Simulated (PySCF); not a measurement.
## Electronic structure of C6H11N3O (SMILES CCCn1nncc1OC) in real space

```xyz
21

C     2.7190    0.0838   -0.5345
C     1.7065    1.1130   -0.0492
C     0.9579    0.6254    1.1940
N     0.1151   -0.4980    0.8932
N     0.4755   -1.7633    1.1260
N    -0.4573   -2.5386    0.7331
C    -1.4695   -1.8117    0.2207
C    -1.1098   -0.4820    0.3136
O    -1.6892    0.6911   -0.0144
C    -2.9993    0.5834   -0.5293
H     2.2341   -0.8699   -0.7278
H     3.1980    0.4218   -1.4498
H     3.4867   -0.0760    0.2187
H     2.2143    2.0463    0.1994
H     0.9788    1.3256   -0.8351
H     1.6639    0.2928    1.9574
H     0.3272    1.4253    1.5921
H    -2.3542   -2.2718   -0.1654
H    -3.6686    0.1107    0.1955
H    -3.0100    0.0072   -1.4590
H    -3.3283    1.6018   -0.7250
```

Geometry: GFN2-xTB.

The calculation used PBE0/pcSseg-1, SCF density, gas phase, non-relativistic (PySCF 2.14.0).

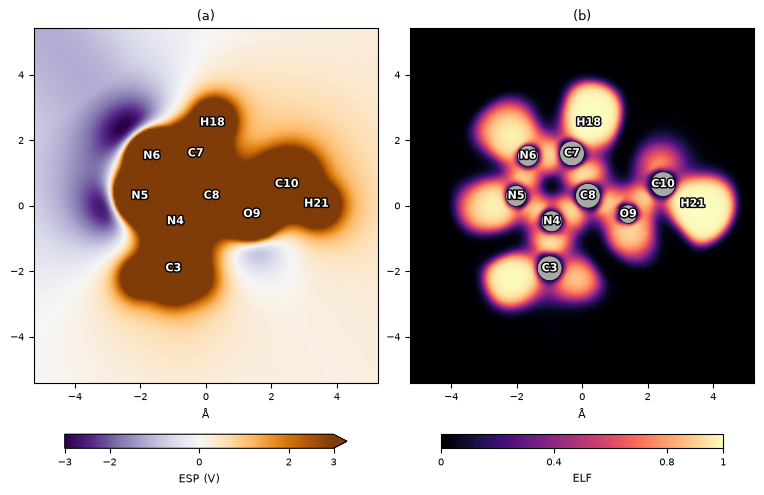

Figure 1. (a) electrostatic potential; (b) ELF on the plane of atoms N5, N6 and C7. Grey discs cover the atomic cores in the ELF map.

> Interpret the plot.

Atoms in the plane: C, N, O and H. N–N (1.27 Å): the ELF peaks at about 0.90 between the atoms: localised, covalent bonding. C–N (1.35 Å): the ELF peaks at about 0.90 between the atoms, as expected for localised, covalent bonding. C–O (1.35 Å): the ELF peaks at about 0.90 between the atoms: a shared but strongly polarised pair. C–C (1.38 Å): the ELF peaks at about 0.95 between the atoms (a covalent bond). C–H (1.07 Å): the ELF climbs to about 1 towards the hydrogen, as it does in any bond to H (an ordinary covalent bond to hydrogen). The ELF also peaks beside O9, N5 and N6, away from the bonds: lone-pair regions. In this plane, outside the dense part of the molecule, the potential is most negative (−3.0 V) near N6.

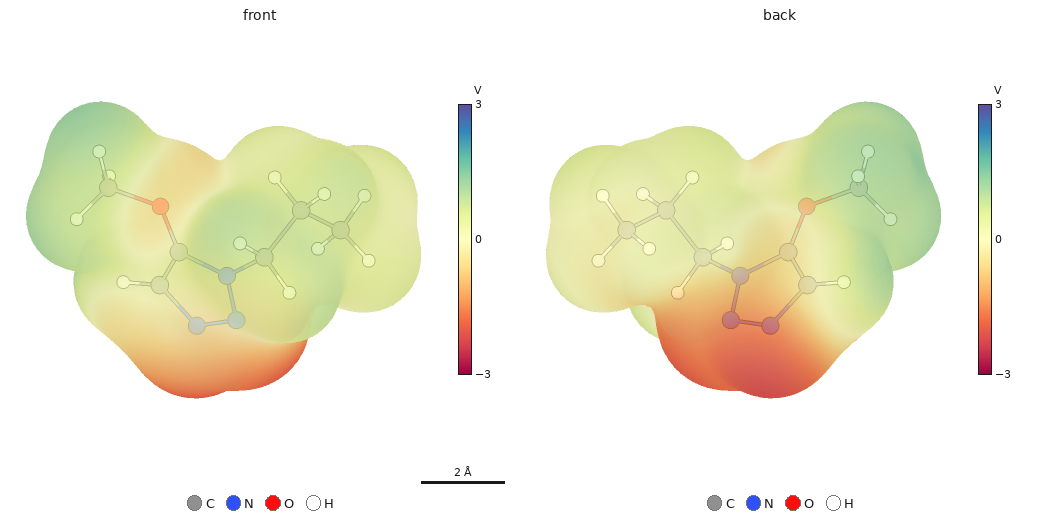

Figure 2. The molecular electrostatic potential painted on the density surface at 0.002 e/bohr³, seen from the front and from behind; red is negative and blue positive.

> Describe the electrostatic potential map.

The most negative region (about −2.2 V, or −51 kcal/mol for a unit charge) lies over N6, the most positive (about +1.3 V, or +30 kcal/mol for a unit charge) over C10 and H21. N6 is a likely acceptor of a hydrogen bond.

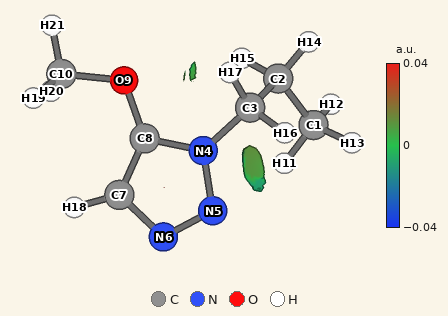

Figure 3. Non-covalent interaction (NCI) plot: the surface where the reduced density gradient is 0.4, for densities under 0.05 a.u., coloured by sign(λ₂)ρ; seen across its widest extent.

> Identify the weak interactions.

- Between H15 and C2 on one side and O9 and C8 on the other: a weak contact (green)
- Near H11, N4 and N5: mostly steric crowding (olive to red)

Run time: the PBE0/pcSseg-1 NMR shielding run behind this (21 atoms in its input) took 2.8 min on one thread of Intel Xeon at 2.5 GHz, with a peak memory of 1 GiB. The host was shared with other jobs.
